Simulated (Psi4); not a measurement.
# DLPNO-MP2/6-31+G(d) (density fitting, density fitting for correlation, Cartesian functions, pno convergence tight) run of H2SO2 (SMILES O=[SH2]=O)

What is the energy difference between two shapes of H2SO2 at DLPNO-MP2/6-31+G* (density fitting, density fitting for correlation, Cartesian functions, pno convergence tight)? 

The calculation is run with Psi4 1.11.

2 further runs of the same task are left out: 2 set aside as unsound or not needed.

## 1. The molecule

The species is H2SO2 (5 atoms), meant as a singlet with charge 0. As SMILES, `O=[SH2]=O`. Geometry: relaxed at GFN2-xTB.

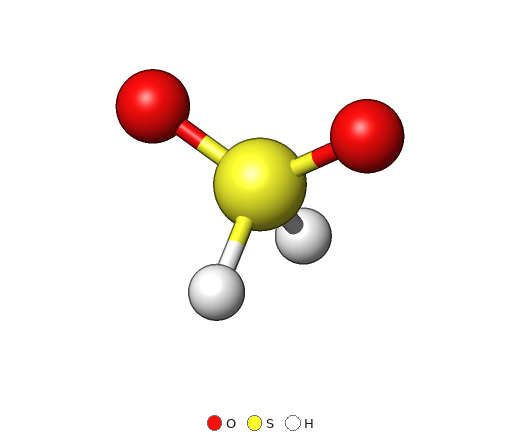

The structure, seen from a chosen angle (oxygen red, sulfur yellow, hydrogen white).

## 2. A single-point energy at DLPNO-MP2/6-31+G(d) (density fitting, density fitting for correlation, Cartesian functions, pno convergence tight)

Contents of h2o2s.in:

```
memory 1600 mb

molecule mol {
  O
  S 1 r2
  O 2 r3 1 a3
  H 2 r4 1 a4 3 d4
  H 2 r5 4 a5 3 d5

  r2 = 1.425046
  r3 = 1.425056
  a3 = 121.40641
  r4 = 1.3989
  a4 = 107.92947
  d4 = 125.18452
  r5 = 1.398673
  a5 = 102.06288
  d5 = 113.57919
  units angstrom
  symmetry c1
  no_reorient
  no_com
}

set globals {
  scf_type        df
  freeze_core     true
  pno_convergence tight
}

e, wfn = energy("dlpno-mp2/6-31+G*", return_wfn=True)
```

Command:

```console
$ psi4 -n 1 h2o2s.in h2o2s.out
```

h2o2s.out:

```text
Psi4 1.11 release

   => Loading Basis Set <=

    Name: 6-31+G*
    Role: ORBITAL
    Keyword: BASIS

         ---------------------------------------------------------
                                   SCF
                              RHF Reference
                        1 Threads,   1525 MiB Core
         ---------------------------------------------------------

  ==> Geometry <==

    Molecular point group: c1
    Full point group: C1

    Geometry (in Angstrom), charge = 0, multiplicity = 1:

       Center              X                  Y                   Z               Mass
    ------------   -----------------  -----------------  -----------------  -----------------
         O           -0.000007748820     0.271423696708    -1.272753032212    15.994914619570
         S           -0.000007748820     0.271423696708     0.152292967788    31.972071174400
         O           -0.000007748820    -0.944850916596     0.894896945806    15.994914619570
         H            1.087790006573     1.038340537412     0.582938776785     1.007825032230
         H           -1.087298225500     1.038838603904     0.582595117984     1.007825032230

  Running in c1 symmetry.

  Rotational constants: A =      1.28601  B =      0.32548  C =      0.28034 [cm^-1]
  Rotational constants: A =  38553.70123  B =   9757.75511  C =   8404.35901 [MHz]
  Nuclear repulsion =  128.453460789556374

  Charge       = 0
  Multiplicity = 1
  Electrons    = 34
  Nalpha       = 17
  Nbeta        = 17

  ==> Algorithm <==

  SCF Algorithm Type is DF.
  DIIS enabled.
  MOM disabled.
  Fractional occupation disabled.
  Guess Type is SAD.
  Energy threshold   = 1.00e-08
  Density threshold  = 1.00e-08
  Integral threshold = 1.00e-12

  ==> Primary Basis <==

  Basis Set: 6-31+G*
    Blend: 6-31+G*
    Number of shells: 30
    Number of basis functions: 65
    Number of Cartesian functions: 65
    Spherical Harmonics?: false
    Max angular momentum: 2

   => Loading Basis Set <=

    Name: (6-31+G* AUX)
    Role: JKFIT
    Keyword: DF_BASIS_SCF

  ==> Integral Setup <==

  DFHelper Memory: AOs need 0.015 GiB; user supplied 1.118 GiB.
  SCF_SUBTYPE=INCORE selected. In-core MEM_DF algorithm will be used.
  Using in-core AOs.

  ==> MemDFJK: Density-Fitted J/K Matrices <==

    J tasked:                   Yes
    K tasked:                   Yes
    wK tasked:                   No
    Memory [MiB]:              1144
    Algorithm:                 Core
    Schwarz Cutoff:           1E-12
    Mask sparsity (%):       0.1420
    Fitting Condition:        1E-10

   => Auxiliary Basis Set <=

  Basis Set: (6-31+G* AUX)
    Blend: HEAVY-AUG-CC-PVDZ-JKFIT
    Number of shells: 114
    Number of basis functions: 402
    Number of Cartesian functions: 402
    Spherical Harmonics?: false
    Max angular momentum: 3

  Minimum eigenvalue in the overlap matrix is 3.0677916101E-03.
  Reciprocal condition number of the overlap matrix is 3.9011763329E-04.
    Using symmetric orthogonalization.

  ==> Pre-Iterations <==

  SCF Guess: Superposition of Atomic Densities via on-the-fly atomic UHF (no occupation information).

   -------------------------
    Irrep   Nso     Nmo
   -------------------------
     A         65      65
   -------------------------
    Total      65      65
   -------------------------

  ==> Iterations <==

                           Total Energy        Delta E     RMS |[F,P]|

   @DF-RHF iter SAD:  -548.47297590967685   -5.48473e+02   0.00000e+00
   @DF-RHF iter   1:  -548.06017983072593    4.12796e-01   1.09126e-02 DIIS/ADIIS
   @DF-RHF iter   2:  -548.17068962647670   -1.10510e-01   8.46183e-03 DIIS/ADIIS
   @DF-RHF iter   3:  -548.28008303579008   -1.09393e-01   6.00180e-04 DIIS/ADIIS
   @DF-RHF iter   4:  -548.28115243495495   -1.06940e-03   9.90190e-05 DIIS
   @DF-RHF iter   5:  -548.28118961289692   -3.71779e-05   2.88046e-05 DIIS
   @DF-RHF iter   6:  -548.28119351757232   -3.90468e-06   1.08684e-05 DIIS
   @DF-RHF iter   7:  -548.28119438761132   -8.70039e-07   2.99852e-06 DIIS
   @DF-RHF iter   8:  -548.28119446446055   -7.68492e-08   3.99102e-07 DIIS
   @DF-RHF iter   9:  -548.28119446543792   -9.77366e-10   6.99863e-08 DIIS
   @DF-RHF iter  10:  -548.28119446545804   -2.01226e-11   3.14088e-08 DIIS
   @DF-RHF iter  11:  -548.28119446546089   -2.84217e-12   1.24912e-08 DIIS
   @DF-RHF iter  12:  -548.28119446546043    4.54747e-13   2.70680e-09 DIIS
  Energy and wave function converged.

  ==> Post-Iterations <==

    Orbital Energies [Eh]
    ---------------------

    Doubly Occupied:

       1A    -92.222230     2A    -20.589612     3A    -20.589591
       4A     -9.200332     5A     -6.886015     6A     -6.885442
       7A     -6.885307     8A     -1.498735     9A     -1.384598
      10A     -0.956597    11A     -0.768281    12A     -0.714957
      13A     -0.666304    14A     -0.535164    15A     -0.532901
      16A     -0.506782    17A     -0.482575

    Virtual:

      18A      0.042500    19A      0.080403    20A      0.082185
      21A      0.084246    22A      0.185629    23A      0.223615
      24A      0.237533    25A      0.250709    26A      0.270135
      27A      0.284241    28A      0.310337    29A      0.316881
      30A      0.332614    31A      0.360339    32A      0.364023
      33A      0.430191    34A      0.607566    35A      0.620773
      36A      0.790722    37A      0.817730    38A      0.858833
      39A      0.915778    40A      0.931172    41A      1.058672
      42A      1.280846    43A      1.337538    44A      1.359791
      45A      1.455421    46A      1.477786    47A      1.519986
      48A      1.529532    49A      1.574741    50A      1.625550
      51A      1.675800    52A      1.732418    53A      2.059709
      54A      2.083208    55A      2.104128    56A      2.114347
      57A      2.220588    58A      2.351969    59A      2.408516
      60A      2.603315    61A      3.159314    62A      3.230494
      63A      4.254707    64A      4.385089    65A      4.404054

    Final Occupation by Irrep:
              A
    DOCC [    17 ]
    NA   [    17 ]
    NB   [    17 ]

  @DF-RHF Final Energy:  -548.28119446546043

   => Energetics <=

    Nuclear Repulsion Energy =            128.4534607895563738
    One-Electron Energy =               -1010.8584660779440583
    Two-Electron Energy =                 334.1238108229272257
    Total Energy =                       -548.2811944654604304

Computation Completed

Properties will be evaluated at   0.000000,   0.000000,   0.000000 [a0]

Properties computed using the SCF density matrix

 Multipole Moments:

 ------------------------------------------------------------------------------------
     Multipole            Electronic (a.u.)      Nuclear  (a.u.)        Total (a.u.)
 ------------------------------------------------------------------------------------

 L = 1.  Multiply by 2.5417464519 to convert [e a0] to [Debye]
 Dipole X            :         -0.0005617            0.0004608           -0.0001009
 Dipole Y            :         -0.5220756            1.9512188            1.4291432
 Dipole Z            :         -0.2929982            1.0948557            0.8018575
 Magnitude           :                                                    1.6387269

 ------------------------------------------------------------------------------------

	total time  =          1 seconds =       0.02 minutes

  //>>>>>>>>>>>>>>>>>>>>>>>>>>>>>>>>>>>//
  //             DLPNO-MP2             //
  //<<<<<<<<<<<<<<<<<<<<<<<<<<<<<<<<<<<//

   => Loading Basis Set <=

    Name: (6-31+G* AUX)
    Role: RIFIT
    Keyword: DF_BASIS_MP2

   --------------------------------------------
                     DLPNO-MP2
   --------------------------------------------

  DLPNO convergence set to TIGHT.

  Detailed DLPNO thresholds and cutoffs:
    T_CUT_DO     = 5.000e-03
    T_CUT_PNO    = 1.000e-09
    T_CUT_DO_IJ  = 1.000e-05
    T_CUT_PRE    = 1.000e-06
    T_CUT_DO_PRE = 3.000e-02
    T_CUT_MKN    = 1.000e-03
    T_CUT_CLMO   = 1.000e-04
    T_CUT_CPAO   = 1.000e-04
    S_CUT        = 1.000e-08
    F_CUT        = 1.000e-05

  ==> Boys Localizer <==

    Convergence =   1.000E-12
    Maxiter     =        1000

    Iteration                   Metric       Residual
    @Boys    0   3.0607284606409801E+00              -
    @Boys    1   4.0438887905272047E+01   1.221218E+01
    @Boys    2   5.1349264540587193E+01   2.697991E-01
    @Boys    3   5.1701789124683941E+01   6.865231E-03
    @Boys    4   5.1723706313054521E+01   4.239155E-04
    @Boys    5   5.1754371568925315E+01   5.928666E-04
    @Boys    6   5.1765166848185146E+01   2.085868E-04
    @Boys    7   5.1778766283558276E+01   2.627140E-04
    @Boys    8   5.1783612583000576E+01   9.359627E-05
    @Boys    9   5.1785999853608843E+01   4.610089E-05
    @Boys   10   5.1787661296754692E+01   3.208286E-05
    @Boys   11   5.1789056376654003E+01   2.693846E-05
    @Boys   12   5.1789870990942831E+01   1.572947E-05
    @Boys   13   5.1790260861345857E+01   7.527928E-06
    @Boys   14   5.1790457848768916E+01   3.803561E-06
    @Boys   15   5.1790597528563126E+01   2.697018E-06
    @Boys   16   5.1790646518277967E+01   9.459191E-07
    @Boys   17   5.1790697365632624E+01   9.817864E-07
    @Boys   18   5.1790720560371398E+01   4.478553E-07
    @Boys   19   5.1790735606097257E+01   2.905101E-07
    @Boys   20   5.1790744922829639E+01   1.798919E-07
    @Boys   21   5.1790750210439896E+01   1.020957E-07
    @Boys   22   5.1790753983006489E+01   7.284248E-08
    @Boys   23   5.1790755407639971E+01   2.750749E-08
    @Boys   24   5.1790756692223439E+01   2.480334E-08
    @Boys   25   5.1790757219617554E+01   1.018317E-08
    @Boys   26   5.1790757685793750E+01   9.001147E-09
    @Boys   27   5.1790757882543822E+01   3.798942E-09
    @Boys   28   5.1790757989389583E+01   2.063028E-09
    @Boys   29   5.1790758058593525E+01   1.336222E-09
    @Boys   30   5.1790758110487999E+01   1.002003E-09
    @Boys   31   5.1790758144184792E+01   6.506333E-10
    @Boys   32   5.1790758161750418E+01   3.391652E-10
    @Boys   33   5.1790758172828063E+01   2.138923E-10
    @Boys   34   5.1790758180016915E+01   1.388057E-10
    @Boys   35   5.1790758183725877E+01   7.161436E-11
    @Boys   36   5.1790758186263929E+01   4.900588E-11
    @Boys   37   5.1790758187776802E+01   2.921126E-11
    @Boys   38   5.1790758188453900E+01   1.307371E-11
    @Boys   39   5.1790758189115181E+01   1.276832E-11
    @Boys   40   5.1790758189488102E+01   7.200537E-12
    @Boys   41   5.1790758189697357E+01   4.040390E-12
    @Boys   42   5.1790758189849093E+01   2.929797E-12
    @Boys   43   5.1790758189937051E+01   1.698336E-12
    @Boys   44   5.1790758189999018E+01   1.196477E-12
    @Boys   45   5.1790758190030445E+01   6.068130E-13

    Boys Localizer converged.

  ==> Forming Local MO Domains <==

    Auxiliary BFs per Local MO:
      Average =  264 AUX BFs (5 atoms)
      Min     =  264 AUX BFs (5 atoms)
      Max     =  264 AUX BFs (5 atoms)

    Projected AOs per Local MO:
      Average =   65 PAOs (5 atoms)
      Min     =   65 PAOs (5 atoms)
      Max     =   65 PAOs (5 atoms)

    Local MOs per Local MO:
      Average =   10 LMOs
      Min     =   10 LMOs
      Max     =   10 LMOs

    Screened 0 of 100 LMO pairs (0.00 %)
             0 pairs met overlap criteria
             10 pairs met energy criteria

    Screened LMO pair energy =  0.000000000000

  ==> Merging LMO Domains into LMO Pair Domains <==

    Auxiliary BFs per Local MO pair:
      Average =  264 AUX BFs (5 atoms)
      Min     =  264 AUX BFs (5 atoms)
      Max     =  264 AUX BFs (5 atoms)

    Local MOs per Local MO pair:
      Average =   10 LMOs
      Min     =   10 LMOs
      Max     =   10 LMOs

    Projected AOs per Local MO pair:
      Average =   65 PAOs (5 atoms)
      Min     =   65 PAOs (5 atoms)
      Max     =   65 PAOs (5 atoms)

    Coefficient sparsity in AO -> LMO transform:   0.00 %
    Coefficient sparsity in AO -> PAO transform:   0.00 %
    Coefficient sparsity in combined transforms:   0.00 %

    Storing transformed LMO/PAO integrals in sparse format.
    Required memory: 0.001 GiB (0.00 % reduction from dense format)

  ==> Transforming 3-Index Integrals to LMO/PAO basis <==

  ==> Forming Pair Natural Orbitals <==

    Natural Orbitals per Local MO pair:
      Avg:  43 NOs
      Min:  37 NOs
      Max:  46 NOs

    PNO truncation energy = -0.000000817901

  ==> Local MP2 <==

    E_CONVERGENCE = 1.00e-06
    R_CONVERGENCE = 1.00e-06

                     Corr. Energy    Delta E     Max R
  @LMP2 iter   0:  -0.498398616618 -4.984e-01  6.111e-04
  @LMP2 iter   1:  -0.506904951517 -8.506e-03  2.355e-04
  @LMP2 iter   2:  -0.507328276615 -4.233e-04  4.744e-05
  @LMP2 iter   3:  -0.507370595359 -4.232e-05  1.336e-05
  @LMP2 iter   4:  -0.507372508633 -1.913e-06  1.615e-06
  @LMP2 iter   5:  -0.507372582820 -7.419e-08  4.862e-07

  Total DLPNO-MP2 Correlation Energy:  -0.507373400721
    MP2 Correlation Energy:            -0.507372582820
    LMO Truncation Correction:          0.000000000000
    PNO Truncation Correction:         -0.000000817901

	total time  =          1 seconds =       0.02 minutes

    Psi4 run time: 0:00:02.22
```

Run time: 4.2 s. Hardware: 1 thread of AMD EPYC 7R43 (Zen 3), shared host; peak memory 0.23 GiB.

[end of part 1 of 2]
